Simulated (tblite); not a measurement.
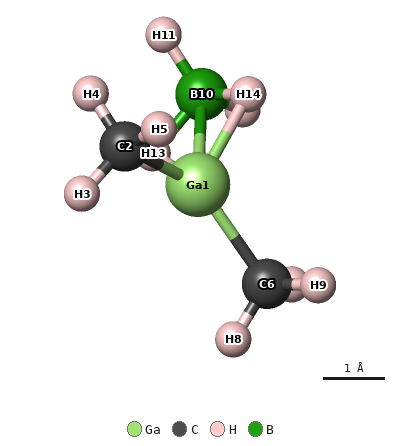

*The structure as given in the input (ball-and-stick view, seen at a tilt; atoms are numbered from 1 in the order of the input). Sticks mark near contacts.*

Bond lengths as drawn: B–Ga 2.36 Å, B–H 1.17 to 1.29 Å, C–Ga 2.02 to 2.03 Å, C–H 1.09 to 1.11 Å and Ga–H 1.89 to 1.90 Å.

# Run report: C2H10BGa, geometry relaxation

C2H10BGa (GaMe2(k2-BH4)), computed with GFN2-xTB geometry optimisation, gas phase (tblite 0.8.0).

Input file
```
{"job": {"xc": "GFN2-xTB", "basis": "xTB", "kind": "relax"}, "charge": 0, "multiplicity": 1}
Ga     0.198300    -0.168200     0.131500
C     -0.358100    -0.646000     2.021800
H     -0.293400    -1.732000     2.215800
H     -1.382800    -0.313800     2.198900
H      0.288100    -0.163900     2.778300
C      1.804000    -0.637300    -1.007200
H      1.654300    -0.264400    -2.026900
H      1.979300    -1.712600    -1.049400
H      2.730000    -0.185200    -0.614200
B     -1.373200     1.204800    -0.965400
H     -2.356900     1.538200    -0.416100
H     -1.164600     1.564000    -2.070900
H     -1.352200    -0.074700    -0.965000
H     -0.373300     1.590600    -0.253200
```

The first line tells a small driver script what to run in tblite; the rest is the geometry in Å.

Hardware: 1 CPU thread, shared host.

Launch command:
```bash
OMP_NUM_THREADS=1 python <driver script> task.json out
```

The program's output
```
step      E/eV     max force
  0    -320.02890    0.539
  1    -320.03526    0.124
  2    -320.03613    0.063
  3    -320.03651    0.055
  4    -320.03683    0.039
  5    -320.03696    0.026
  6    -320.03700    0.016
  7    -320.03702    0.011
  8    -320.03704    0.011
  9    -320.03705    0.011
 10    -320.03706    0.013
 11    -320.03707    0.009
 12    -320.03708    0.008
 13    -320.03709    0.008
 14    -320.03710    0.007
 15    -320.03710    0.009
 16    -320.03712    0.011
 17    -320.03713    0.013
 18    -320.03714    0.013
 19    -320.03716    0.012
 20    -320.03717    0.009
 21    -320.03718    0.008
 22    -320.03719    0.009
 23    -320.03721    0.016
 24    -320.03724    0.023
 25    -320.03727    0.022
 26    -320.03730    0.012
 27    -320.03731    0.009
 28    -320.03732    0.008
 29    -320.03733    0.013
 30    -320.03735    0.012
 31    -320.03736    0.009
 32    -320.03737    0.010
 33    -320.03739    0.010
 34    -320.03740    0.017
 35    -320.03743    0.019
 36    -320.03746    0.014
 37    -320.03749    0.015
 38    -320.03751    0.014
 39    -320.03754    0.017
 40    -320.03756    0.018
 41    -320.03759    0.013
 42    -320.03761    0.015
 43    -320.03763    0.016
 44    -320.03766    0.016
 45    -320.03770    0.015
 46    -320.03774    0.016
 47    -320.03777    0.016
 48    -320.03780    0.013
 49    -320.03782    0.012
 50    -320.03784    0.010
 51    -320.03785    0.009
 52    -320.03787    0.011
 53    -320.03788    0.011
 54    -320.03789    0.008
 55    -320.03790    0.007
 56    -320.03791    0.010
 57    -320.03792    0.011
 58    -320.03793    0.009
 59    -320.03794    0.010
 60    -320.03796    0.010
 61    -320.03798    0.013
 62    -320.03799    0.013
 63    -320.03801    0.008
 64    -320.03802    0.008
 65    -320.03802    0.009
 66    -320.03804    0.012
 67    -320.03805    0.011
 68    -320.03806    0.008
 69    -320.03807    0.007
 70    -320.03808    0.012
 71    -320.03809    0.016
 72    -320.03811    0.014
 73    -320.03811    0.007
 74    -320.03812    0.005
 75    -320.03812    0.006
 76    -320.03812    0.007
 77    -320.03813    0.008
 78    -320.03813    0.007
 79    -320.03814    0.007
 80    -320.03815    0.009
 81    -320.03815    0.011
 82    -320.03816    0.009
 83    -320.03817    0.005
 84    -320.03817    0.004
 85    -320.03817    0.004
 86    -320.03817    0.003
 87    -320.03817    0.002
```

Trajectory as extended XYZ (Å, eV, eV/Å), 12 frames, from step=0 to step=87
```
14
Properties=species:S:1:pos:R:3:forces:R:3 step=0 energy=-320.02890
Ga    0.1983   -0.1682    0.1315   -0.1060   0.0680   0.0010
C    -0.3581   -0.6460    2.0218    0.3310  -0.2090   0.3700
H    -0.2934   -1.7320    2.2158   -0.1030   0.2850  -0.0980
H    -1.3828   -0.3138    2.1989   -0.0600  -0.0270   0.0060
H     0.2881   -0.1639    2.7783   -0.1680  -0.0680  -0.2370
C     1.8040   -0.6373   -1.0072    0.3110   0.1770   0.0320
H     1.6543   -0.2644   -2.0269    0.0060  -0.0370   0.0480
H     1.9793   -1.7126   -1.0494   -0.0330  -0.1250  -0.0500
H     2.7300   -0.1852   -0.6142   -0.2050  -0.0390  -0.0760
B    -1.3732    1.2048   -0.9654    0.0970  -0.0110  -0.0850
H    -2.3569    1.5382   -0.4161   -0.0520   0.0420   0.0590
H    -1.1646    1.5640   -2.0709   -0.0110  -0.0210   0.0270
H    -1.3522   -0.0747   -0.9650    0.0140  -0.0280  -0.0090
H    -0.3733    1.5906   -0.2532   -0.0220  -0.0080   0.0130
14
Properties=species:S:1:pos:R:3:forces:R:3 step=7 energy=-320.03702
Ga    0.1928   -0.1642    0.1323    0.0050   0.0000  -0.0030
C    -0.3510   -0.6492    2.0308   -0.0060  -0.0010   0.0050
H    -0.3021   -1.7271    2.2118    0.0010   0.0070  -0.0010
H    -1.3809   -0.3198    2.2003    0.0020   0.0010   0.0090
H     0.2873   -0.1605    2.7735   -0.0010  -0.0070  -0.0090
C     1.8118   -0.6359   -1.0055    0.0000   0.0020  -0.0010
H     1.6567   -0.2669   -2.0242    0.0030   0.0010   0.0040
H     1.9756   -1.7168   -1.0545    0.0000   0.0080   0.0010
H     2.7276   -0.1809   -0.6157   -0.0060  -0.0060   0.0000
B    -1.3712    1.2043   -0.9675    0.0010  -0.0050  -0.0030
H    -2.3554    1.5410   -0.4126    0.0040   0.0030   0.0050
H    -1.1647    1.5621   -2.0719    0.0000  -0.0050  -0.0020
H    -1.3506   -0.0774   -0.9671    0.0000   0.0000  -0.0050
H    -0.3765    1.5908   -0.2519   -0.0030   0.0020   0.0010
14
Properties=species:S:1:pos:R:3:forces:R:3 step=15 energy=-320.03710
Ga    0.1920   -0.1632    0.1323    0.0030  -0.0030  -0.0050
C    -0.3525   -0.6491    2.0307    0.0000   0.0000   0.0050
H    -0.3029   -1.7270    2.2109   -0.0030   0.0040  -0.0020
H    -1.3813   -0.3188    2.2055    0.0070  -0.0010   0.0010
H     0.2894   -0.1619    2.7712    0.0010  -0.0020  -0.0020
C     1.8115   -0.6351   -1.0054   -0.0010   0.0000   0.0020
H     1.6580   -0.2649   -2.0240    0.0030   0.0000   0.0090
H     1.9747   -1.7160   -1.0549   -0.0030   0.0070  -0.0020
H     2.7276   -0.1819   -0.6140   -0.0050  -0.0020  -0.0010
B    -1.3710    1.2032   -0.9685    0.0000  -0.0020  -0.0010
H    -2.3531    1.5415   -0.4109   -0.0030  -0.0010  -0.0020
H    -1.1652    1.5600   -2.0732   -0.0010   0.0030   0.0000
H    -1.3509   -0.0780   -0.9694   -0.0010   0.0010   0.0020
H    -0.3770    1.5907   -0.2524    0.0040  -0.0020  -0.0040
14
Properties=species:S:1:pos:R:3:forces:R:3 step=23 energy=-320.03721
Ga    0.1888   -0.1637    0.1324    0.0040   0.0060  -0.0140
C    -0.3521   -0.6487    2.0307   -0.0020  -0.0050   0.0140
H    -0.3071   -1.7272    2.2076    0.0010  -0.0060   0.0000
H    -1.3779   -0.3150    2.2152    0.0000   0.0070  -0.0060
H     0.2974   -0.1672    2.7680    0.0050  -0.0010   0.0040
C     1.8102   -0.6330   -1.0024    0.0040  -0.0030  -0.0030
H     1.6607   -0.2577   -2.0196   -0.0010   0.0010   0.0050
H     1.9706   -1.7140   -1.0572    0.0010   0.0020  -0.0010
H     2.7265   -0.1841   -0.6071   -0.0050  -0.0030   0.0040
B    -1.3715    1.2016   -0.9714    0.0000   0.0020  -0.0010
H    -2.3520    1.5406   -0.4114   -0.0010   0.0030   0.0000
H    -1.1679    1.5591   -2.0763   -0.0030  -0.0030  -0.0030
H    -1.3528   -0.0793   -0.9713    0.0010  -0.0020  -0.0020
H    -0.3737    1.5880   -0.2594   -0.0040   0.0020   0.0020
14
Properties=species:S:1:pos:R:3:forces:R:3 step=31 energy=-320.03736
Ga    0.1846   -0.1630    0.1319    0.0040  -0.0030   0.0010
C    -0.3487   -0.6496    2.0331    0.0020   0.0030  -0.0050
H    -0.3149   -1.7296    2.2040   -0.0040  -0.0010   0.0000
H    -1.3688   -0.3036    2.2250   -0.0050   0.0020   0.0030
H     0.3121   -0.1795    2.7677    0.0030  -0.0010   0.0020
C     1.8084   -0.6318   -0.9978    0.0030   0.0010  -0.0020
H     1.6658   -0.2444   -2.0112    0.0030   0.0020  -0.0070
H     1.9664   -1.7121   -1.0639   -0.0020  -0.0060   0.0000
H     2.7235   -0.1902   -0.5919    0.0050   0.0000   0.0030
B    -1.3738    1.2002   -0.9773   -0.0010   0.0040   0.0020
H    -2.3517    1.5410   -0.4131    0.0000  -0.0020  -0.0040
H    -1.1755    1.5551   -2.0841    0.0010  -0.0010   0.0060
H    -1.3550   -0.0809   -0.9759    0.0000   0.0000   0.0050
H    -0.3732    1.5878   -0.2687   -0.0080   0.0010  -0.0040
14
Properties=species:S:1:pos:R:3:forces:R:3 step=39 energy=-320.03754
Ga    0.1834   -0.1636    0.1303   -0.0070   0.0020   0.0070
C    -0.3460   -0.6483    2.0354    0.0060   0.0010  -0.0160
H    -0.3308   -1.7301    2.1980    0.0000  -0.0040  -0.0010
H    -1.3583   -0.2867    2.2389   -0.0030   0.0090  -0.0040
H     0.3297   -0.1966    2.7681    0.0010   0.0020  -0.0020
C     1.8116   -0.6305   -0.9965   -0.0070   0.0050   0.0070
H     1.6816   -0.2289   -2.0059   -0.0010   0.0030  -0.0030
H     1.9608   -1.7113   -1.0750   -0.0010  -0.0050   0.0010
H     2.7259   -0.2017   -0.5755    0.0070  -0.0020  -0.0010
B    -1.3788    1.1994   -0.9806   -0.0050   0.0030  -0.0030
H    -2.3586    1.5390   -0.4189    0.0030   0.0000  -0.0020
H    -1.1831    1.5474   -2.0902    0.0000  -0.0020   0.0040
H    -1.3581   -0.0820   -0.9728    0.0060  -0.0080   0.0060
H    -0.3801    1.5936   -0.2774    0.0000  -0.0040   0.0080
14
Properties=species:S:1:pos:R:3:forces:R:3 step=47 energy=-320.03777
Ga    0.1813   -0.1610    0.1272    0.0040  -0.0040   0.0060
C    -0.3422   -0.6460    2.0322    0.0010   0.0030   0.0020
H    -0.3536   -1.7292    2.1870   -0.0030   0.0050  -0.0020
H    -1.3426   -0.2590    2.2488    0.0020   0.0000  -0.0060
H     0.3520   -0.2177    2.7618    0.0010  -0.0020  -0.0010
C     1.8145   -0.6266   -0.9923    0.0030   0.0010  -0.0040
H     1.7005   -0.2077   -1.9967   -0.0030   0.0030  -0.0020
H     1.9489   -1.7083   -1.0873   -0.0050  -0.0010   0.0000
H     2.7322   -0.2194   -0.5572   -0.0030   0.0020   0.0040
B    -1.3844    1.1962   -0.9820   -0.0120  -0.0080  -0.0060
H    -2.3678    1.5351   -0.4270   -0.0030  -0.0050   0.0080
H    -1.1911    1.5342   -2.0949    0.0120  -0.0010   0.0010
H    -1.3575   -0.0874   -0.9630   -0.0050  -0.0020  -0.0050
H    -0.3909    1.5962   -0.2789    0.0110   0.0100   0.0050
14
Properties=species:S:1:pos:R:3:forces:R:3 step=55 energy=-320.03790
Ga    0.1826   -0.1584    0.1267   -0.0020  -0.0010   0.0020
C    -0.3401   -0.6438    2.0306   -0.0010   0.0010   0.0050
H    -0.3653   -1.7273    2.1817   -0.0010   0.0050   0.0000
H    -1.3355   -0.2453    2.2498    0.0050   0.0010   0.0010
H     0.3617   -0.2268    2.7594   -0.0060  -0.0030   0.0020
C     1.8155   -0.6245   -0.9914    0.0020   0.0010  -0.0030
H     1.7074   -0.1977   -1.9933    0.0020  -0.0010   0.0010
H     1.9419   -1.7067   -1.0929    0.0000   0.0030  -0.0030
H     2.7341   -0.2268   -0.5493   -0.0020  -0.0010  -0.0030
B    -1.3874    1.1924   -0.9818   -0.0020  -0.0050  -0.0030
H    -2.3722    1.5299   -0.4280    0.0040  -0.0010  -0.0030
H    -1.1893    1.5279   -2.0948   -0.0010   0.0030   0.0030
H    -1.3593   -0.0911   -0.9610    0.0020   0.0020  -0.0020
H    -0.3946    1.5977   -0.2779    0.0000  -0.0040   0.0030
14
Properties=species:S:1:pos:R:3:forces:R:3 step=63 energy=-320.03801
Ga    0.1839   -0.1549    0.1272    0.0000  -0.0030   0.0050
C    -0.3370   -0.6389    2.0322   -0.0020  -0.0020   0.0030
H    -0.3885   -1.7225    2.1743   -0.0020  -0.0040   0.0010
H    -1.3210   -0.2184    2.2603   -0.0040   0.0030  -0.0010
H     0.3775   -0.2466    2.7621    0.0040   0.0030  -0.0020
C     1.8167   -0.6204   -0.9914    0.0000   0.0000   0.0020
H     1.7217   -0.1772   -1.9872   -0.0040   0.0020   0.0020
H     1.9313   -1.7022   -1.1089    0.0020   0.0000  -0.0020
H     2.7361   -0.2405   -0.5357    0.0050  -0.0010  -0.0040
B    -1.3916    1.1845   -0.9850    0.0020  -0.0080   0.0020
H    -2.3773    1.5211   -0.4329   -0.0030   0.0010   0.0000
H    -1.1911    1.5218   -2.0967    0.0000   0.0010  -0.0010
H    -1.3605   -0.0985   -0.9627    0.0020   0.0060  -0.0020
H    -0.4009    1.5923   -0.2777   -0.0010   0.0010  -0.0020
14
Properties=species:S:1:pos:R:3:forces:R:3 step=71 energy=-320.03809
Ga    0.1880   -0.1549    0.1311   -0.0020   0.0010  -0.0070
C    -0.3384   -0.6372    2.0349   -0.0020   0.0000   0.0010
H    -0.3987   -1.7206    2.1760   -0.0020   0.0030   0.0050
H    -1.3194   -0.2082    2.2611    0.0030  -0.0020   0.0010
H     0.3793   -0.2498    2.7645   -0.0030  -0.0030  -0.0010
C     1.8185   -0.6192   -0.9924    0.0010   0.0000  -0.0010
H     1.7196   -0.1702   -1.9854   -0.0030   0.0010   0.0030
H     1.9295   -1.7007   -1.1169    0.0000   0.0030   0.0000
H     2.7414   -0.2443   -0.5395    0.0000  -0.0010  -0.0020
B    -1.3922    1.1802   -0.9852    0.0120  -0.0080   0.0070
H    -2.3788    1.5152   -0.4345   -0.0090   0.0010   0.0060
H    -1.1890    1.5226   -2.0945    0.0020   0.0040  -0.0120
H    -1.3579   -0.1011   -0.9670    0.0020   0.0000   0.0020
H    -0.4026    1.5878   -0.2742    0.0000   0.0030  -0.0010
14
Properties=species:S:1:pos:R:3:forces:R:3 step=79 energy=-320.03814
Ga    0.1882   -0.1558    0.1314    0.0030  -0.0030   0.0040
C    -0.3389   -0.6362    2.0361   -0.0020  -0.0020   0.0030
H    -0.4091   -1.7188    2.1782    0.0000  -0.0020  -0.0030
H    -1.3159   -0.1991    2.2644    0.0020   0.0030   0.0000
H     0.3832   -0.2562    2.7652   -0.0020   0.0030  -0.0020
C     1.8193   -0.6176   -0.9924   -0.0010   0.0000  -0.0010
H     1.7191   -0.1617   -1.9822    0.0020  -0.0020   0.0010
H     1.9271   -1.6986   -1.1241   -0.0020   0.0020  -0.0030
H     2.7444   -0.2488   -0.5391   -0.0040   0.0030   0.0000
B    -1.3914    1.1776   -0.9861    0.0050   0.0020   0.0040
H    -2.3796    1.5092   -0.4354   -0.0030   0.0010   0.0020
H    -1.1892    1.5212   -2.0956    0.0000  -0.0020  -0.0030
H    -1.3543   -0.1037   -0.9678    0.0030  -0.0020  -0.0010
H    -0.4037    1.5881   -0.2748    0.0000   0.0010  -0.0010
14
Properties=species:S:1:pos:R:3:forces:R:3 step=87 energy=-320.03817
Ga    0.1885   -0.1582    0.1324    0.0000   0.0000   0.0000
C    -0.3398   -0.6356    2.0374    0.0000   0.0010   0.0000
H    -0.4169   -1.7178    2.1790   -0.0010   0.0000  -0.0010
H    -1.3136   -0.1916    2.2660   -0.0010   0.0000   0.0000
H     0.3850   -0.2598    2.7658    0.0010   0.0000   0.0000
C     1.8188   -0.6165   -0.9934    0.0000   0.0000   0.0000
H     1.7192   -0.1559   -1.9811    0.0000   0.0000   0.0000
H     1.9249   -1.6969   -1.1306    0.0020   0.0000  -0.0010
H     2.7440   -0.2504   -0.5384    0.0000  -0.0010   0.0000
B    -1.3895    1.1763   -0.9855    0.0000   0.0020   0.0000
H    -2.3798    1.5039   -0.4357    0.0000   0.0000   0.0000
H    -1.1892    1.5184   -2.0960    0.0000  -0.0010   0.0000
H    -1.3485   -0.1058   -0.9671   -0.0010  -0.0010   0.0000
H    -0.4037    1.5895   -0.2752    0.0000  -0.0010   0.0000
```

Key numbers

| quantity | value |
| --- | --- |
| outcome | converged |
| total energy | −320.0382 eV |
| wall time | 0.66 s |
| peak memory | 0.17 GiB |

Hardware used: one thread of Arm Neoverse N1. The machine was shared with other jobs.
